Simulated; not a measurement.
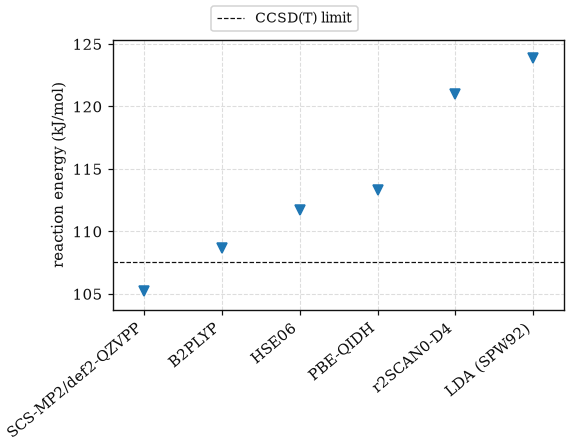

Electronic reaction energy of CH₇NOSi (C[SiH](N)O) + InHF₂ ([F][InH][F]) → CH₇NSi (C[SiH2]N) + InHOF₂ ([OH][In]([F])[F]) (SMILES in brackets) at several levels (functionals in def2-TZVPP unless a basis is named), isolated molecules at PBE0-D4 triple-zeta geometries, minima by their frequencies, no zero-point or thermal terms. The line is frozen-core CCSD(T) at the basis limit (MP2 extrapolated from triple and quadruple zeta, plus CCSD(T) less MP2 in a smaller set). B2PLYP and PBE-QIDH hold a correlation term that converges slowly with the basis, so part of the distance to the limit is basis error. No dispersion term is added to B2PLYP, HSE06 and PBE-QIDH. The distance of SCS-MP2/def2-QZVPP to the limit includes basis error. Core potentials past Kr.

Which level comes closest to the line (CCSD(T) limit), and which misses most?

Closest B2PLYP (108.7 kJ/mol), against 107.5 kJ/mol; farthest LDA (SPW92) (123.9 kJ/mol).

What do zero-point energy and temperature add?

Zero-point change 1.3 kJ/mol; at 298.15 K and 1 bar the CCSD(T) limit plus thermal terms gives an enthalpy of reaction of 109.7 and a free energy of 105.2 kJ/mol (harmonic PBE0-D4 modes, ideal gas).

Note: outer-core shells are correlated without core-valence functions, which makes the correlated values less sure; spin-orbit coupling is left out, and with In it can shift these values.
